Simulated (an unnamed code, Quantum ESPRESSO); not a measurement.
# Band offsets of the AlAs/GaAs(110) superlattice, 5 + 5 layers, a = 5.625 Å, part 2 of 7

How do the band edges meet in the AlAs/GaAs(110) superlattice, 5 + 5 layers, a = 5.625 Å?

Quantum ESPRESSO 7.5; plane-wave DFT, LDA, GBRV ultrasoft pseudopotentials; cross-check by the unnamed code with PAW datasets.

So far. Step 3 (Self-consistent run of bulk AlAs): The run needed 7 iterations to bring the estimated error under 1e-07 Ry.

## 4. Bands along a path of bulk AlAs

The density is frozen and the levels are solved along a path.

a.bands.in reads:

```
&control
  prefix = 'a.bands'
  outdir = './out'
  pseudo_dir = './pseudo'
  calculation = 'bands'
/
&system
  ibrav = 0
  nat = 4
  ntyp = 2
  ecutwfc = 40
  ecutrho = 200
  occupations = 'smearing'
  smearing = 'fd'
  degauss = 0.002
  nbnd = 16
/
&electrons
  conv_thr = 1e-07
  mixing_beta = 0.5
  electron_maxstep = 120
/
ATOMIC_SPECIES
  Al  26.9815  al_lda_v1.uspp.F.UPF
  As  74.9216  as_lda_v1.uspp.F.UPF
CELL_PARAMETERS angstrom
  5.62500000000000 0.00000000000000 0.00000000000000
  0.00000000000000 3.97747564417433 0.00000000000000
  0.00000000000000 0.00000000000000 3.97747564417433
ATOMIC_POSITIONS crystal
  Al  0.000000000000 0.000000000000 0.000000000000
  As  0.250000000000 0.500000000000 0.000000000000
  Al  0.500000000000 0.500000000000 0.500000000000
  As  0.750000000000 0.000000000000 0.500000000000
K_POINTS crystal_b
6
  0.0000000000 0.0000000000 0.0000000000 20
  1.0000000000 0.0000000000 0.0000000000 1
  0.0000000000 0.0000000000 0.0000000000 20
  0.5000000000 0.0000000000 0.5000000000 1
  0.0000000000 0.0000000000 0.0000000000 20
  0.0000000000 0.5000000000 0.5000000000 1
```

Command:

```bash
$ cp -r out/a.save out/a.bands.save
$ cp out/a.xml out/a.bands.xml
$ OMP_NUM_THREADS=1 mpirun -n 4 pw.x -nk 4 -in a.bands.in > a.bands.out
```

What it wrote:

```text
[banner, memory and clock lines left out]
Program PWSCF v.7.5 starts

          URL

     Atomic positions and unit cell read from directory:
     ./out/a.bands.save/

     Found identity + ( -0.5000 -0.5000 -0.5000) symmetry
     This is a supercell, fractional translations are disabled
     Message from routine setup:
     using ibrav=0 with symmetry is DISCOURAGED, use correct ibrav instead

     G-vector sticks info

     bravais-lattice index     =            0
     lattice parameter (alat)  =      10.6297  a.u.
     unit-cell volume          =     600.5293 (a.u.)^3
     number of atoms/cell      =            4
     number of atomic types    =            2
     number of electrons       =        16.00
     number of Kohn-Sham states=           16
     kinetic-energy cutoff     =      40.0000  Ry
     charge density cutoff     =     200.0000  Ry
     Exchange-correlation= SLA  PZ   NOGX NOGC
                           (   1   1   0   0   0   0   0)

     celldm(1)=  10.629709  celldm(2)=   0.000000  celldm(3)=   0.000000
     celldm(4)=   0.000000  celldm(5)=   0.000000  celldm(6)=   0.000000

     crystal axes: (cart. coord. in units of alat)
               a(1) = (   1.000000   0.000000   0.000000 )
               a(2) = (   0.000000   0.707107   0.000000 )
               a(3) = (   0.000000   0.000000   0.707107 )

     reciprocal axes: (cart. coord. in units 2 pi/alat)
               b(1) = (  1.000000  0.000000  0.000000 )
               b(2) = (  0.000000  1.414214  0.000000 )
               b(3) = (  0.000000  0.000000  1.414214 )

     PseudoPot. # 1 for Al read from file:
     ./pseudo/al_lda_v1.uspp.F.UPF
     Pseudo is Ultrasoft + core correction, Zval =  3.0
     Generated by new atomic code, or converted to UPF format
     Using radial grid of  893 points,  3 beta functions with:
                l(1) =   0
                l(2) =   1
                l(3) =   2
     Q(r) pseudized with  8 coefficients,  rinner =    0.900   0.900   0.900
                                                       0.900   0.900

     PseudoPot. # 2 for As read from file:
     ./pseudo/as_lda_v1.uspp.F.UPF
     Pseudo is Ultrasoft + core correction, Zval =  5.0
     Generated by new atomic code, or converted to UPF format
     Using radial grid of  875 points,  6 beta functions with:
                l(1) =   0
                l(2) =   0
                l(3) =   1
                l(4) =   1
                l(5) =   2
                l(6) =   2
     Q(r) pseudized with  8 coefficients,  rinner =    1.300   1.300   1.300
                                                       1.300   1.300

     atomic species   valence    mass     pseudopotential
     Al                3.00    26.98150     Al( 1.00)
     As                5.00    74.92160     As( 1.00)

      8 Sym. Ops. (no inversion) found

   Cartesian axes

     site n.     atom                  positions (alat units)
         1        Al     tau(   1) = (   0.0000000   0.0000000   0.0000000  )
         2        As     tau(   2) = (   0.2500000   0.3535534   0.0000000  )
         3        Al     tau(   3) = (   0.5000000   0.3535534   0.3535534  )
         4        As     tau(   4) = (   0.7500000   0.0000000   0.3535534  )

     number of k points=    63  Fermi-Dirac smearing, width (Ry)=  0.0020
                       cart. coord. in units 2pi/alat
        k(    1) = (   0.0000000   0.0000000   0.0000000), wk =   0.0317460
        k(    2) = (   0.0500000   0.0000000   0.0000000), wk =   0.0317460
        k(    3) = (   0.1000000   0.0000000   0.0000000), wk =   0.0317460
        k(    4) = (   0.1500000   0.0000000   0.0000000), wk =   0.0317460
        k(    5) = (   0.2000000   0.0000000   0.0000000), wk =   0.0317460
        k(    6) = (   0.2500000   0.0000000   0.0000000), wk =   0.0317460
        k(    7) = (   0.3000000   0.0000000   0.0000000), wk =   0.0317460
        k(    8) = (   0.3500000   0.0000000   0.0000000), wk =   0.0317460
        k(    9) = (   0.4000000   0.0000000   0.0000000), wk =   0.0317460
        k(   10) = (   0.4500000   0.0000000   0.0000000), wk =   0.0317460
        k(   11) = (   0.5000000   0.0000000   0.0000000), wk =   0.0317460
        k(   12) = (   0.5500000   0.0000000   0.0000000), wk =   0.0317460
        k(   13) = (   0.6000000   0.0000000   0.0000000), wk =   0.0317460
        k(   14) = (   0.6500000   0.0000000   0.0000000), wk =   0.0317460
        k(   15) = (   0.7000000   0.0000000   0.0000000), wk =   0.0317460
        k(   16) = (   0.7500000   0.0000000   0.0000000), wk =   0.0317460
        k(   17) = (   0.8000000   0.0000000   0.0000000), wk =   0.0317460
        k(   18) = (   0.8500000   0.0000000   0.0000000), wk =   0.0317460
        k(   19) = (   0.9000000   0.0000000   0.0000000), wk =   0.0317460
        k(   20) = (   0.9500000   0.0000000   0.0000000), wk =   0.0317460
        k(   21) = (   1.0000000   0.0000000   0.0000000), wk =   0.0317460
        k(   22) = (   0.0000000   0.0000000   0.0000000), wk =   0.0317460
        k(   23) = (   0.0250000   0.0000000   0.0353553), wk =   0.0317460
        k(   24) = (   0.0500000   0.0000000   0.0707107), wk =   0.0317460
        k(   25) = (   0.0750000   0.0000000   0.1060660), wk =   0.0317460
        k(   26) = (   0.1000000   0.0000000   0.1414214), wk =   0.0317460
        k(   27) = (   0.1250000   0.0000000   0.1767767), wk =   0.0317460
        k(   28) = (   0.1500000   0.0000000   0.2121320), wk =   0.0317460
        k(   29) = (   0.1750000   0.0000000   0.2474874), wk =   0.0317460
        k(   30) = (   0.2000000   0.0000000   0.2828427), wk =   0.0317460
        k(   31) = (   0.2250000   0.0000000   0.3181981), wk =   0.0317460
        k(   32) = (   0.2500000   0.0000000   0.3535534), wk =   0.0317460
        k(   33) = (   0.2750000   0.0000000   0.3889087), wk =   0.0317460
        k(   34) = (   0.3000000   0.0000000   0.4242641), wk =   0.0317460
        k(   35) = (   0.3250000   0.0000000   0.4596194), wk =   0.0317460
        k(   36) = (   0.3500000   0.0000000   0.4949747), wk =   0.0317460
        k(   37) = (   0.3750000   0.0000000   0.5303301), wk =   0.0317460
        k(   38) = (   0.4000000   0.0000000   0.5656854), wk =   0.0317460
        k(   39) = (   0.4250000   0.0000000   0.6010408), wk =   0.0317460
        k(   40) = (   0.4500000   0.0000000   0.6363961), wk =   0.0317460
        k(   41) = (   0.4750000   0.0000000   0.6717514), wk =   0.0317460
        k(   42) = (   0.5000000   0.0000000   0.7071068), wk =   0.0317460
        k(   43) = (   0.0000000   0.0000000   0.0000000), wk =   0.0317460
        k(   44) = (   0.0000000   0.0353553   0.0353553), wk =   0.0317460
[...]
-7.1370  -5.2881  -0.5675   2.2230   2.6699   3.7401   4.6972   4.6973
     6.4455   7.4396   7.5234   9.2696   9.2696   9.2746  13.4281  13.4282

          k = 0.1250 0.0000 0.1768 (  2563 PWs)   bands (ev):

    -7.0813  -5.3247  -0.4934   2.0918   2.7243   3.3375   4.6419   4.6420
     6.5704   7.5462   7.8307   9.3618   9.3619   9.4762  13.2724  13.2724

          k = 0.1500 0.0000 0.2121 (  2573 PWs)   bands (ev):

    -7.0142  -5.3657  -0.4207   1.9783   2.7896   2.9273   4.5802   4.5803
     6.6985   7.5795   8.1947   9.4574   9.4575   9.7556  13.0987  13.1460

          k = 0.1750 0.0000 0.2475 (  2570 PWs)   bands (ev):

    -6.9362  -5.4095  -0.3604   1.8992   2.5174   2.8654   4.5146   4.5147
     6.8318   7.5584   8.6029   9.5474   9.5474  10.0914  12.5844  13.0016

          k = 0.2000 0.0000 0.2828 (  2577 PWs)   bands (ev):

    -6.8483  -5.4546  -0.3237   1.8693   2.1132   2.9506   4.4473   4.4474
     6.9719   7.5039   9.0433   9.6228   9.6228  10.4608  12.0780  12.5756

          k = 0.2250 0.0000 0.3182 (  2576 PWs)   bands (ev):

    -6.7514  -5.4996  -0.3183   1.7189   1.8984   3.0443   4.3802   4.3803
     7.1188   7.4318   9.5007   9.6765   9.6765  10.8457  11.5937  12.1594

          k = 0.2500 0.0000 0.3536 (  2574 PWs)   bands (ev):

    -6.6468  -5.5434  -0.3453   1.3379   1.9883   3.1451   4.3150   4.3151
     7.2704   7.3520   9.7049   9.7049   9.9384  11.1682  11.2305  11.7581

          k = 0.2750 0.0000 0.3889 (  2570 PWs)   bands (ev):

    -6.5361  -5.5851  -0.3990   0.9736   2.1332   3.2513   4.2529   4.2530
     7.2711   7.4218   9.7085   9.7086  10.1753  10.9838  11.3759  11.5983

          k = 0.3000 0.0000 0.4243 (  2564 PWs)   bands (ev):

    -6.4215  -5.6238  -0.4704   0.6293   2.3233   3.3608   4.1951   4.1952
     7.1931   7.5631   9.6916   9.6916   9.9706  11.0166  11.2852  11.9268

          k = 0.3250 0.0000 0.4596 (  2555 PWs)   bands (ev):

    -6.3054  -5.6589  -0.5500   0.3087   2.5471   3.4711   4.1425   4.1426
     7.1208   7.6750   9.6465   9.6601   9.6602  10.6840  11.7568  12.1876

          k = 0.3500 0.0000 0.4950 (  2555 PWs)   bands (ev):

    -6.1911  -5.6900  -0.6304   0.0156   2.7941   3.5791   4.0958   4.0959
     7.0558   7.7235   9.3769   9.6205   9.6206  10.3819  12.2300  12.3587

          k = 0.3750 0.0000 0.5303 (  2561 PWs)   bands (ev):

    -6.0821  -5.7167  -0.7057  -0.2455   3.0534   3.6812   4.0555   4.0556
     6.9995   7.6682   9.2267   9.5785   9.5785  10.1146  12.4451  12.6082

          k = 0.4000 0.0000 0.5657 (  2564 PWs)   bands (ev):

    -5.9830  -5.7388  -0.7718  -0.4698   3.3129   3.7735   4.0220   4.0221
     6.9526   7.5060   9.2064   9.5386   9.5386   9.8867  12.4747  12.7698

          k = 0.4250 0.0000 0.6010 (  2550 PWs)   bands (ev):

    -5.8985  -5.7561  -0.8257  -0.6520   3.5572   3.8516   3.9957   3.9958
     6.9156   7.2880   9.2691   9.5044   9.5044   9.7028  12.4759  12.7211

          k = 0.4500 0.0000 0.6364 (  2552 PWs)   bands (ev):

    -5.8336  -5.7686  -0.8655  -0.7869   3.7652   3.9113   3.9767   3.9768
     6.8890   7.0768   9.3576   9.4782   9.4783   9.5674  12.4670  12.5979

          k = 0.4750 0.0000 0.6718 (  2555 PWs)   bands (ev):

    -5.7926  -5.7761  -0.8899  -0.8700   3.9093   3.9488   3.9653   3.9654
     6.8730   6.9238   9.4292   9.4620   9.4620   9.4844  12.4584  12.4943

          k = 0.5000 0.0000 0.7071 (  2520 PWs)   bands (ev):

    -5.7786  -5.7785  -0.8981  -0.8980   3.9615   3.9615   3.9615   3.9617
     6.8676   6.8677   9.4564   9.4564   9.4565   9.4565  12.4550  12.4551

          k = 0.0000 0.0000 0.0000 (  2541 PWs)   bands (ev):

    -7.2376  -5.2152  -0.7303   2.5716   2.5716   4.8086   4.8087   4.8087
     6.1096   6.7848   6.9933   9.0731   9.0731   9.0731  13.5138  13.9183

          k = 0.0000 0.0354 0.0354 (  2537 PWs)   bands (ev):

    -7.2292  -5.2144  -0.7235   2.5426   2.5491   4.7100   4.7833   4.7834
     6.1607   6.8884   7.0456   9.0389   9.1110   9.1110  13.5624  13.7921

          k = 0.0000 0.0707 0.0707 (  2559 PWs)   bands (ev):

    -7.2038  -5.2120  -0.7034   2.4600   2.4863   4.4599   4.7102   4.7103
     6.3092   7.1518   7.1980   8.9411   9.2217   9.2217  13.4492  13.7304

          k = 0.0000 0.1061 0.1061 (  2571 PWs)   bands (ev):

    -7.1618  -5.2082  -0.6708   2.3362   2.3947   4.1310   4.5972   4.5973
     6.5430   7.4390   7.4977   8.7918   9.3972   9.3973  13.0331  13.9654

          k = 0.0000 0.1414 0.1414 (  2587 PWs)   bands (ev):

    -7.1033  -5.2034  -0.6274   2.1866   2.2886   3.7672   4.4542   4.4543
     6.8474   7.7543   7.8729   8.6059   9.6273   9.6273  12.5930  13.5506

          k = 0.0000 0.1768 0.1768 (  2581 PWs)   bands (ev):

    -7.0288  -5.1980  -0.5759   2.0265   2.1806   3.3895   4.2911   4.2912
     7.2081   8.1305   8.2386   8.3969   9.9013   9.9014  12.1841  12.9416

          k = 0.0000 0.2121 0.2121 (  2587 PWs)   bands (ev):

    -6.9389  -5.1927  -0.5199   1.8701   2.0808   3.0083   4.1166   4.1167
     7.6122   8.1756   8.5529   8.5562  10.2102  10.2102  11.8570  12.3292

          k = 0.0000 0.2475 0.2475 (  2577 PWs)   bands (ev):

    -6.8343  -5.1878  -0.4648   1.7302   1.9965   2.6289   3.9378   3.9379
     7.9501   8.0459   8.7611   9.0223  10.5462  10.5462  11.6718  11.7318

          k = 0.0000 0.2828 0.2828 (  2581 PWs)   bands (ev):

    -6.7159  -5.1839  -0.4171   1.6186   1.9330   2.2547   3.7599   3.7600
     7.7263   8.4880   8.8139   9.5209  10.9034  10.9034  11.1721  11.6812

          k = 0.0000 0.3182 0.3182 (  2565 PWs)   bands (ev):

    -6.5850  -5.1814  -0.3842   1.5462   1.8878   1.8937   3.5872   3.5873
     7.5082   8.7135   8.8857  10.0401  10.7037  11.2334  11.2769  11.2769

          k = 0.0000 0.3536 0.3536 (  2555 PWs)   bands (ev):

    -6.4431  -5.1805  -0.3725   1.5211   1.5303   1.8803   3.4229   3.4230
     7.2987   8.5136   9.0769  10.4466  10.4890  10.8052  11.6631  11.6631

          k = 0.0000 0.3889 0.3889 (  2549 PWs)   bands (ev):

    -6.2922  -5.1814  -0.3842   1.1841   1.5462   1.8937   3.2693   3.2694
     7.1000   8.2707   8.8857  10.0401  10.7037  11.2334  12.0589  12.0589

          k = 0.0000 0.4243 0.4243 (  2557 PWs)   bands (ev):

    -6.1347  -5.1839  -0.4171   0.8519   1.6186   1.9330   3.1282   3.1283
     6.9138   8.0214   8.4880   9.5209  11.1721  11.8181  12.4620  12.4620

          k = 0.0000 0.4596 0.4596 (  2557 PWs)   bands (ev):

    -5.9739  -5.1878  -0.4647   0.5366   1.7302   1.9965   3.0012   3.0013
     6.7417   7.7863   8.0459   9.0223  11.7317  12.4260  12.8698  12.8698

          k = 0.0000 0.4950 0.4950 (  2554 PWs)   bands (ev):

    -5.8137  -5.1927  -0.5199   0.2423   1.8701   2.0808   2.8893   2.8894
     6.5856   7.5763   7.6122   8.5562  12.3292  13.0454  13.2797  13.2797

          k = 0.0000 0.5303 0.5303 (  2556 PWs)   bands (ev):

    -5.6593  -5.1980  -0.5758  -0.0259   2.0265   2.1806   2.7934   2.7935
     6.4476   7.2081   7.3968   8.1305  12.9416  13.6661  13.6880  13.6880

          k = 0.0000 0.5657 0.5657 (  2578 PWs)   bands (ev):

    -5.5169  -5.2034  -0.6274  -0.2618   2.1865   2.2886   2.7142   2.7142
     6.3300   6.8474   7.2502   7.7544  13.5506  14.0882  14.0882  14.2665

          k = 0.0000 0.6010 0.6010 (  2562 PWs)   bands (ev):

    -5.3937  -5.2082  -0.6707  -0.4578   2.3361   2.3947   2.6520   2.6521
     6.2355   6.5430   7.1371   7.4390  14.1317  14.4688  14.4688  14.7776

          k = 0.0000 0.6364 0.6364 (  2558 PWs)   bands (ev):

    -5.2977  -5.2120  -0.7033  -0.6060   2.4599   2.4862   2.6074   2.6075
     6.1662   6.3092   7.0569   7.1981  14.6432  14.8066  14.8066  15.0538

          k = 0.0000 0.6718 0.6718 (  2572 PWs)   bands (ev):

    -5.2364  -5.2144  -0.7235  -0.6987   2.5425   2.5491   2.5805   2.5806
     6.1239   6.1607   7.0092   7.0456  15.0141  15.0570  15.0570  15.1363

          k = 0.0000 0.7071 0.7071 (  2596 PWs)   bands (ev):

    -5.2152  -5.2152  -0.7304  -0.7302   2.5716   2.5716   2.5716   2.5717
     6.1096   6.1096   6.9933   6.9934  15.1534  15.1534  15.1534  15.1536

     XML data file, pseudopotentials, collected wavefunctions

```

Hardware: 4 MPI ranks of AMD EPYC 7R32 (Zen 2), shared host.

Numbers from this step:

```
valence top, on the run's zero       : 4.809 eV
conduction bottom, on the run's zero : 6.110 eV
gap by band count                    : 1.301 eV
```

Band numbers count within the set of bands kept for display; the cell holds two formula units, so the X point along 001 folds onto the zone centre. Electronic bands along the path, in eV, zero at the Fermi level, which the smearing puts inside the gap; v1 is the highest filled band, c1 the lowest empty one:

| point | v4 | v3 | v2 | v1 | c1 | c2 | c3 | c4 |
| --- | --- | --- | --- | --- | --- | --- | --- | --- |
| L | -1.53 | -1.53 | -1.53 | -1.53 | 1.37 | 1.37 | 3.96 | 3.96 |
| Γ | -2.92 | -0.69 | -0.69 | -0.69 | 0.61 | 1.29 | 1.50 | 3.58 |
| X | -2.92 | -2.92 | -2.92 | -2.92 | 0.61 | 0.61 | 1.50 | 1.50 |

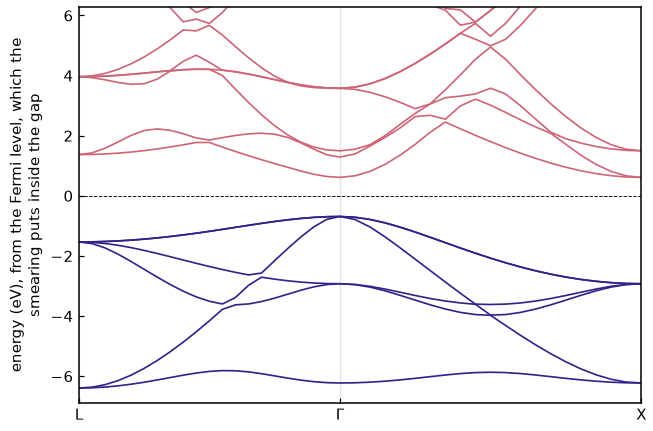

Electronic bands along the path; lines of filled and empty bands in two colours.

## 5. Potential by pp.x of bulk AlAs

plot_num = 11 writes the bare and Hartree potential, whose mean serves as the common reference.

a.pot.in reads:

```
&inputpp
  prefix = 'a'
  outdir = './out'
  filplot = 'a.pot.dat'
  plot_num = 11
/
```

Command:

```bash
$ OMP_NUM_THREADS=1 mpirun -n 4 pp.x -in a.pot.in > a.pot.out
```

What it wrote:

```text
[banner, memory and clock lines left out]
Program POST-PROC v.7.5 starts

          URL

     ./out/a.save/

     IMPORTANT: XC functional enforced from input :
     Exchange-correlation= PZ
                           (   1   1   0   0   0   0   0)
     Any further DFT definition will be discarded
     Please, verify this is what you really want

     Calling punch_plot, plot_num =  11
     Writing data to file  a.pot.dat
     Message from routine chdens:
     namelist plot not found or invalid, exiting
```

Hardware: 4 MPI ranks.

The potential energy, planar mean oscillates, so the rows of the table below give means over windows of 0.5 Å about each position, cut where the curve ends. Its maxima inside the range that stand out by 2 % of the span (Å: eV): 0.99: -0.242, 1.99: 9.25, 2.98: -0.242. Its minima: 0.66: -1.58, 1.33: -1.58, 2.65: -1.58, 3.31: -1.58.

Electrostatic potential energy of an electron; zero at the Fermi level, which the smearing puts inside the gap. Potential energy, planar mean against z; means over each step:

```csv
z (Å),"potential energy, planar mean (eV)"
0.0,7.95
0.5,0.968
1.0,-0.622
1.5,1.12
2.0,7.95
2.5,0.817
3.0,-0.622
3.5,1.27
```

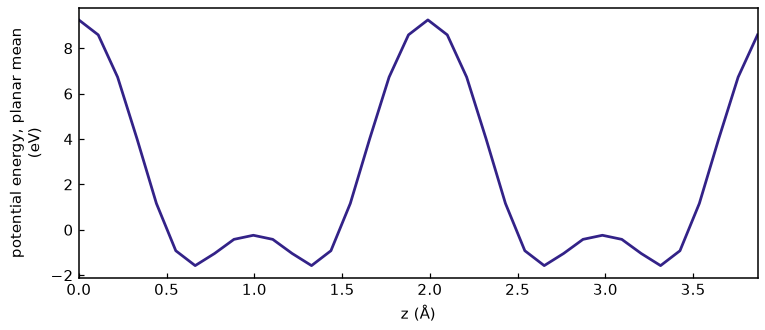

Potential energy, planar mean, plotted against z.

## 6. Macroscopic average of bulk AlAs

average.x takes the planar mean and smooths it over a window of one repeat.

a.avg.in reads:

```
1
a.pot.dat
1.0
40
3
7.5163396349
```

Command:

```bash
$ OMP_NUM_THREADS=1 average.x < a.avg.in > a.avg.out
```

What it wrote:

```text
[banner, memory and clock lines left out]
Program AVERAGE v.7.5 starts

          URL

     Reading header from file  a.pot.dat
     Reading data from file  a.pot.dat
     Output written to file avg.dat

[...]
```

This step gave:

| Item | Value |
| --- | --- |
| average.x's running mean over the crystal, on the run's own zero | 7.832 eV |
| mean potential by an exact Fourier window over the crystal, on the run's own zero | 7.832 eV |

Electrostatic potential energy of an electron; zero at the Fermi level, which the smearing puts inside the gap; window 3.9775 Å. The potential energy, running mean stays at 2.34 eV for z from 0 to 3.88 Å.

[end of part 2 of 7]

[Logs are printed without paths, hosts, clocks, repeated set-up lines and the standing remarks that a program may print on its own settings, such as how far it seeks lower states.]

[Hosts, paths, dates, database ids (printed as entryN), source tags and the programs' standing remarks are cut or masked in the printed files.]

[Maps of the electrostatic potential energy from the unnamed code leave out the sawtooth potential of an applied field or a dipole correction, so their vacuum need not be flat; planar profiles and work functions include it.]
